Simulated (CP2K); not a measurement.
# PM6 run of GeN2H4 (Ge(NH2)2)

Aim: the vertical electron affinity of GeN2H4 (Ge(NH2)2) at PM6, from 2 runs. 

The calculation is run with CP2K 2026.2.

**1. The molecule**

GeN2H4 has 7 atoms, charge 0, and is taken as a singlet. SMILES: `[NH2][Ge][NH2]`. The shape comes from GFN2-xTB, which is rough for such elements, and wasn't checked as a minimum. This is one conformer, not always the lowest.

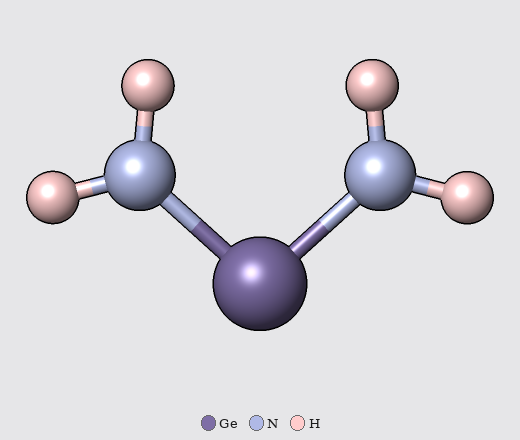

The structure, seen from a chosen angle (germanium purple, nitrogen light blue, hydrogen pink).

**2. Energy and gradient at PM6**

Contents of calc.inp:

```
&GLOBAL
 PROJECT_NAME calc
 RUN_TYPE ENERGY_FORCE
 PRINT_LEVEL MEDIUM
&END
&FORCE_EVAL
 METHOD QS
 &DFT
  &QS
   METHOD PM6
   EPS_DEFAULT 1.0E-10
   &SE
    &COULOMB
     CUTOFF [angstrom] 50
     RC_RANGE [angstrom] 0
    &END
    &EXCHANGE
     CUTOFF [angstrom] 50
     RC_RANGE [angstrom] 0
    &END
   &END
  &END
  # cluster boundary conditions
  &POISSON
   PERIODIC NONE
   POISSON_SOLVER ANALYTIC
  &END
  # self-consistent field
  &SCF
   SCF_GUESS ATOMIC
   EPS_SCF 1.0E-06
   MAX_SCF 100
   ADDED_MOS 2
   &DIAGONALIZATION
    ALGORITHM STANDARD
   &END
   &MIXING
    METHOD DIRECT_P_MIXING
    ALPHA 0.4
   &END
  &END
  &PRINT
   &MOMENTS
    PERIODIC F
    REFERENCE COM
    MAX_MOMENT 1
   &END
   &MO ON
    ENERGIES T
    OCCUPATION_NUMBERS T
    NDIGITS 6
    &EACH
     QS_SCF 0
    &END
    ADD_LAST NUMERIC
   &END
   &HIRSHFELD OFF
   &END
  &END
 &END
 # atoms, cell and kinds
 &SUBSYS
  &CELL
   ABC 16.6 13.6 13.6
   PERIODIC NONE
  &END
  &COORD
   SCALED T
   Ge   0.50050060   0.55903346   0.44283051
   N    0.58102590   0.49368125   0.50555625
   H    0.63986446   0.50568419   0.49221213
   H    0.57498675   0.44096654   0.55716949
   N    0.41871566   0.49597316   0.50549228
   H    0.36013554   0.51057316   0.49287243
   H    0.42359458   0.44298051   0.55702316
  &END
 &END
 # extra output
 &PRINT
  &FORCES ON
  &END
 &END
&END
```

On the command line:

```
$ OMP_NUM_THREADS=1 cp2k.psmp -i calc.inp > calc.out 2>&1
```

Output (excerpt; [...] marks lines left out):

```text
CP2K| version string:                                       CP2K version 2026.2
[...]
 GLOBAL| Method name                                                        CP2K
[...]
 GLOBAL| Run type                                                   ENERGY_FORCE
[...]
                             - Atoms:                                          7
[...]
                             - Spherical basis functions:                     16
[...]
 Number of electrons:                                                         18
[...]
     1 P_Mix/Diag. 0.40E+00    0.0     0.79901418       -13.6221692594 -1.36E+01
[...]
    15 DIIS/Diag.  0.81E-07    0.0     0.00000033       -18.1557939615 -2.04E-11
  *** SCF run converged in    15 steps ***
  Core-core repulsion energy [eV]:                            789.34716187834908
  Core Hamiltonian energy [eV]:                              -804.63951408270225
  Two-electron integral energy [eV]:                         -957.50385300499113
  Electronic energy [eV]:                                   -1283.39144058519787
  Total energy [eV]:                                         -494.04427870684879
  Atomic reference energy [eV]:                               494.28211932384619
  Heat of formation [kcal/mol]:                                 5.48473535919148
[...]
 SE_DIPOLE| Moment [Debye]          0.01435345       1.15089370      -1.12151614
 SE_DIPOLE| Derivative [a.u.]       0.00000000       0.00000000       0.00000000
 ENERGY| Total FORCE_EVAL ( QS ) energy [hartree]            -18.155793961497388
 FORCES| Atomic forces [hartree/bohr]
 FORCES|   Atom     x               y               z               |f|
 FORCES|      1 -2.81402215E-04 -2.42830129E-02  2.37192174E-02   3.39462101E-02
 FORCES|      2 -4.78627269E-03  1.09209462E-02 -1.07410329E-02   1.60482167E-02
 FORCES|      3 -7.73208497E-04 -1.39404337E-03  1.45776748E-03   2.16016071E-03
 FORCES|      4 -8.11136388E-04  2.62641765E-03 -2.57676450E-03   3.76772175E-03
 FORCES|      5  4.75611561E-03  1.09588167E-02 -1.06408373E-02   1.59982411E-02
 FORCES|      6  9.30730033E-04 -1.56998198E-03  1.43193717E-03   2.31981591E-03
 FORCES|      7  9.65174156E-04  2.74085757E-03 -2.65028747E-03   3.93292322E-03
 FORCES| Sum    -3.05311332E-16  1.31838984E-16 -1.04083409E-16
 FORCES| Total atomic force                                       3.48467908E-16
[...]
```

Wall time 0.2 s (1 thread of Arm Neoverse V2, shared host).

**3. The doublet anion**

Contents of calc.inp:

```
&GLOBAL
    PROJECT_NAME calc
    RUN_TYPE ENERGY_FORCE
    PRINT_LEVEL MEDIUM
&END

&FORCE_EVAL
    METHOD Quickstep
    &DFT
        CHARGE -1
        MULTIPLICITY 2
        UKS T
        &QS
            METHOD PM6
            EPS_DEFAULT 1.0E-10
            &SE
                &COULOMB
                    CUTOFF [angstrom] 50
                    RC_RANGE [angstrom] 0
                &END
                &EXCHANGE
                    CUTOFF [angstrom] 50
                    RC_RANGE [angstrom] 0
                &END
            &END
        &END
        &POISSON
            PERIODIC NONE
            POISSON_SOLVER ANALYTIC
        &END
        &SCF
            SCF_GUESS ATOMIC
            EPS_SCF 1.0E-06
            MAX_SCF 150
            ADDED_MOS 4
            &DIAGONALIZATION
                ALGORITHM STANDARD
            &END
            &MIXING
                METHOD DIRECT_P_MIXING
                ALPHA 0.4
            &END
        &END
        &PRINT
            &MOMENTS
                PERIODIC F
                REFERENCE COM
                MAX_MOMENT 1
            &END
            &MO ON
                ENERGIES T
                OCCUPATION_NUMBERS T
                NDIGITS 6
                &EACH
                    QS_SCF 0
                &END
                ADD_LAST NUMERIC
            &END
            &HIRSHFELD OFF
            &END
        &END
    &END
    &SUBSYS
        &CELL
            ABC 16.6 13.6 13.6
            PERIODIC NONE
        &END
        &COORD
            SCALED T
            Ge   0.50050060   0.55903346   0.44283051
            N    0.58102590   0.49368125   0.50555625
            H    0.63986446   0.50568419   0.49221213
            H    0.57498675   0.44096654   0.55716949
            N    0.41871566   0.49597316   0.50549228
            H    0.36013554   0.51057316   0.49287243
            H    0.42359458   0.44298051   0.55702316
        &END
    &END
    &PRINT
        &FORCES ON
        &END
    &END
&END
```

On the command line:

```
$ OMP_NUM_THREADS=1 cp2k.psmp calc.inp > calc.out
```

Output (excerpt; [...] marks lines left out):

```text
CP2K| version string:                                       CP2K version 2026.2
[...]
 GLOBAL| Method name                                                        CP2K
[...]
 GLOBAL| Run type                                                   ENERGY_FORCE
[...]
                             - Atoms:                                          7
[...]
                             - Spherical basis functions:                     16
[...]
 Number of electrons:                                                         10
[...]
     1 P_Mix/Diag. 0.40E+00    0.0     0.39819198       -13.8075652959 -1.38E+01
[...]
    19 DIIS/Diag.  0.17E-06    0.0     0.00000078       -18.1472934047  8.06E-13
  *** SCF run converged in    19 steps ***
  Core-core repulsion energy [eV]:                            789.34716187834908
  Core Hamiltonian energy [eV]:                              -823.00203533274384
  Two-electron integral energy [eV]:                         -920.31618667802070
  Electronic energy [eV]:                                   -1283.16012867175414
  Total energy [eV]:                                         -493.81296679340517
  Atomic reference energy [eV]:                               494.28211932384619
  Heat of formation [kcal/mol]:                                10.81891522587326
[...]
 SE_DIPOLE| Moment [Debye]          0.02728800       2.27970419      -2.22380333
 SE_DIPOLE| Derivative [a.u.]       0.00000000       0.00000000       0.00000000
 ENERGY| Total FORCE_EVAL ( QS ) energy [hartree]            -18.147293404721648
 FORCES| Atomic forces [hartree/bohr]
 FORCES|   Atom     x               y               z               |f|
 FORCES|      1 -1.32647816E-04 -1.21285974E-02  1.18354866E-02   1.69469529E-02
 FORCES|      2  1.86086145E-02 -1.74073086E-03  1.76082741E-03   1.87726181E-02
 FORCES|      3 -7.60320587E-03  5.32187404E-04 -5.04247355E-04   7.63847028E-03
 FORCES|      4 -5.35831922E-03  7.22582964E-03 -7.09027996E-03   1.14540940E-02
 FORCES|      5 -1.89501178E-02 -1.51888051E-03  1.44157067E-03   1.90654684E-02
 FORCES|      6  7.80517300E-03  3.39247733E-04 -3.58249254E-04   7.82075169E-03
 FORCES|      7  5.63050314E-03  7.29094398E-03 -7.08510814E-03   1.16214968E-02
 FORCES| Sum     1.87350135E-16  0.00000000E+00 -2.49800181E-16
 FORCES| Total atomic force                                       3.12250226E-16
[...]
```

Wall time 0.22 s (1 thread of Arm Neoverse V2, shared host).

**4. Results**

At PM6:

| quantity | value |
| --- | --- |
| singlet GeN2H4: total energy | -18.15579 Eh |
| singlet GeN2H4: dipole moment | 1.61 D |
| singlet GeN2H4: HOMO energy | -8.63 eV |
| singlet GeN2H4: LUMO energy | 0.43 eV |
| singlet GeN2H4: HOMO–LUMO gap | 9.05 eV |
| singlet GeN2H4: heat of formation at this unrelaxed shape | 5.5 kcal/mol |
| singlet GeN2H4: largest force on an atom | 1.746 eV/Å |
| doublet anion: total energy | -18.14729 Eh |
| doublet anion: HOMO energy (highest over α and β) | 0.03 eV |
| doublet anion: LUMO energy (lowest over α and β) | 6.05 eV |
| doublet anion: heat of formation at this unrelaxed shape | 10.8 kcal/mol |
| doublet anion: largest force on an atom | 0.980 eV/Å |
| vertical electron affinity (to the doublet anion) | -0.231 eV |

**Reading.** The anion lies 0.23 eV (22.3 kJ/mol) above the neutral: the electron isn't bound at this level. The largest force (singlet GeN2H4) is 1.75 eV/Å: the shape isn't a stationary point for this species at this level. The HOMO (doublet anion) lies at positive energy, 0.03 eV: the electron is unbound at this level or held by a compact basis; values depend on the basis.
